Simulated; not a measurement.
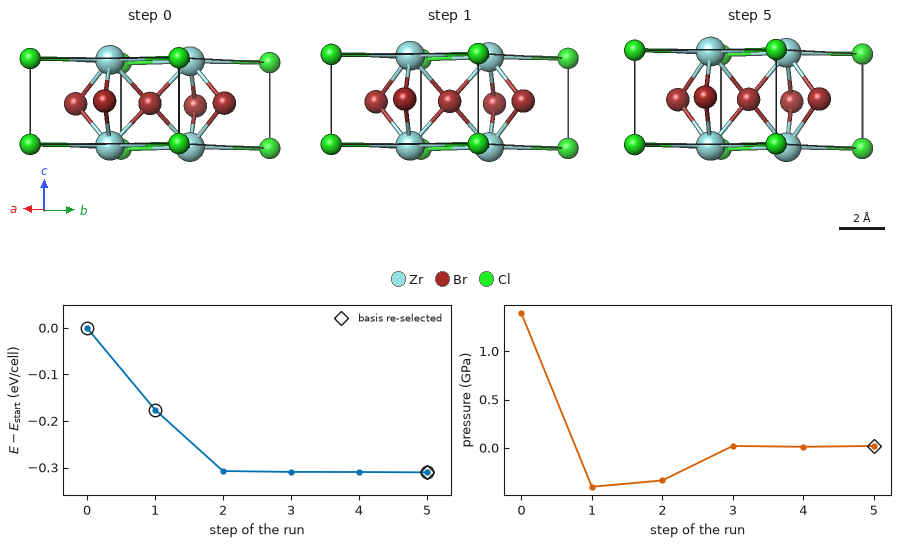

Frames of a relaxation of solid Zr2Br3Cl (a generated structure, set up in P6/mmm), marked on the history of the run. Style: ball-and-stick. Shown: the cell of the calculation, from a free direction.

Theory: DFT PBE, scalar-relativistic, plane waves, PAW. Set-up: plane-wave cutoff 420 eV; k-point mesh 6 × 6 × 10; occupations gaussian; smearing width 0.1 eV; collinear spin; cell and atoms relaxed; force threshold 0.01 eV/Å; at most 80 steps.

Q: Describe the path.

A: After 4 accepted moves (5 points after the start) the energy has fallen by 0.310 eV per cell of the calculation. All forces vanish by symmetry, so only the cell relaxes. The pressure goes from 1.39 to 0.02 GPa. The SCF was repeated once at an unchanged geometry on a basis and grid sized afresh for the cell, which shifted the energy by 0.7 meV per cell of the calculation at most. The atoms keep their places relative to the cell (all moves are under 0.005 Å). The volume changes by −0.6 %, with a = b 6.808 → 6.474 Å (−4.9 %), c 3.900 → 4.287 Å (+9.9 %). Among the contacts that change: Cl–Zr 3.931 → 3.738 Å, Br–Zr 2.769 → 2.844 Å. Among the angles between lasting bonds that change: Zr–Br–Zr 89.6° → 97.8°, Br–Zr–Br 89.6° → 97.8°, Zr–Br–Zr 90.4° → 82.2°. The space group stays P6/mmm (No. 191). Energy changes below include the shifts from bases selected anew. From step 0 to 1: volume +2.5 %, energy −0.176 eV per cell of the calculation. From step 1 to 5: volume −3.0 %, energy −0.135 eV per cell of the calculation.

```
step  E − E(0), meV/atom  pressure, GPa  volume, Å³/atom                      note
   0                0.00           1.39           26.090                          
   1              -29.27          -0.40           26.736                          
   2              -51.24          -0.34           26.167                          
   3              -51.56           0.02           25.903                          
   4              -51.59           0.01           25.931                          
   5              -51.72           0.02           25.931  same geometry, new basis
```

Cost: the PBE cell relaxation behind this (6 atoms in its input) took 2.1 min of wall time on one thread of Intel Xeon 6975P-C (Granite Rapids), with a peak memory of 0.7 GiB. Launch command: `dft run input.yaml --threads 1 --pin off --max-ram 2560MiB --backend cpu --events-out ev --progress --plain --runs-dir out`. The host was shared with other jobs. The program was a development build.
